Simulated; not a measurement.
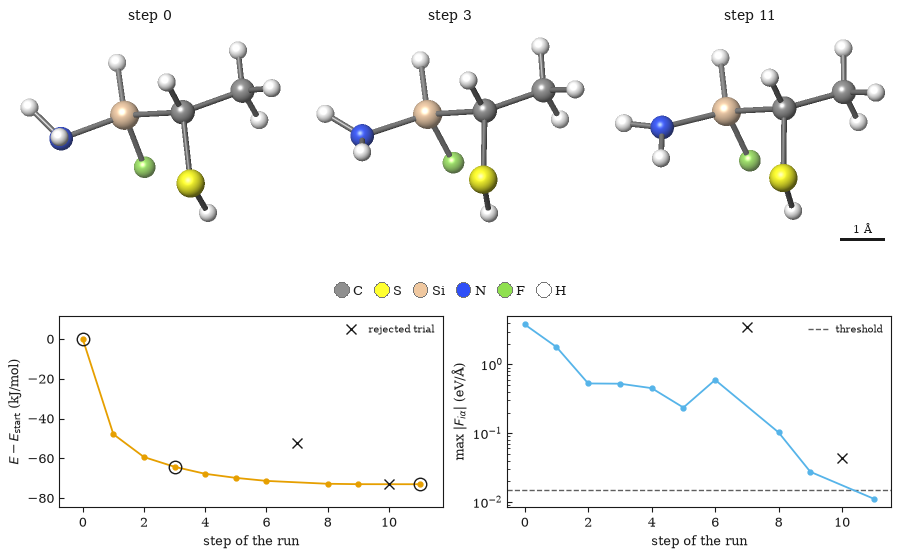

Frames of a relaxation of C$_{2}$H$_{8}$FNSSi, marked on the history of the run. Style: ball-and-stick. Shown at a tilt.

The run was meant to prepare an end point of a later path (inversion) calculation, from a guessed geometry; whether the relaxed structure still is that end point isn't judged here.

Theory: RKS PBE0-D4/def2-SVP. Settings: no spin polarisation; force threshold 0.015 eV/Å; at most 40 steps.

**Describe the path.**

An H atom moves most after the best rigid fit: 0.51 Å. Largest moves by element: H 0.51 Å, N 0.33 Å, S 0.23 Å, F 0.20 Å, Si 0.10 Å, C 0.10 Å. Some distances before and after: C–H 1.046 → 1.101 Å, H–Si 1.434 → 1.488 Å, H–N 1.065 → 1.012 Å, N–Si 1.659 → 1.703 Å. Among the angles between lasting bonds that change: Si–N–H 108.0° → 122.6°, N–Si–F 102.6° → 114.4°, H–N–H 102.0° → 112.6°. After 9 accepted moves (11 points after the start) the energy has fallen by 73.0 kJ/mol. The largest force component goes from 3.8 to 0.011 eV/Å. The line search rejected the trial steps at points 7, 10 of the run, counted from 0. From step 0 to 3: an H atom moves most (0.44 Å), energy −64.2 kJ/mol. From step 3 to 11: an H atom moves most (0.27 Å), energy −8.76 kJ/mol.

```
step  E − E(0), kJ/mol  largest force component, eV/Å      note
   0              0.00                         3.8013          
   1            -47.86                         1.7883          
   2            -59.35                         0.5284          
   3            -64.25                         0.5243          
   4            -67.76                         0.4517          
   5            -69.81                         0.2361          
   6            -71.33                         0.5952          
   7            -52.41                         3.5214  rejected
   8            -72.77                         0.1027          
   9            -72.97                         0.0275          
  10            -72.97                         0.0430  rejected
  11            -73.00                         0.0112
```

Time and hardware: the PBE0-D4/def2-SVP relaxation behind this (14 atoms in its input) took 71 s of wall time on 2 threads of Arm Neoverse V1, with a peak memory of 0.35 GiB. The command was `dft run input.yaml --threads 2 --pin off --max-ram 3072MiB --backend cpu --events-out ev --progress --plain --runs-dir out`. The host was shared, and the program was a development build.
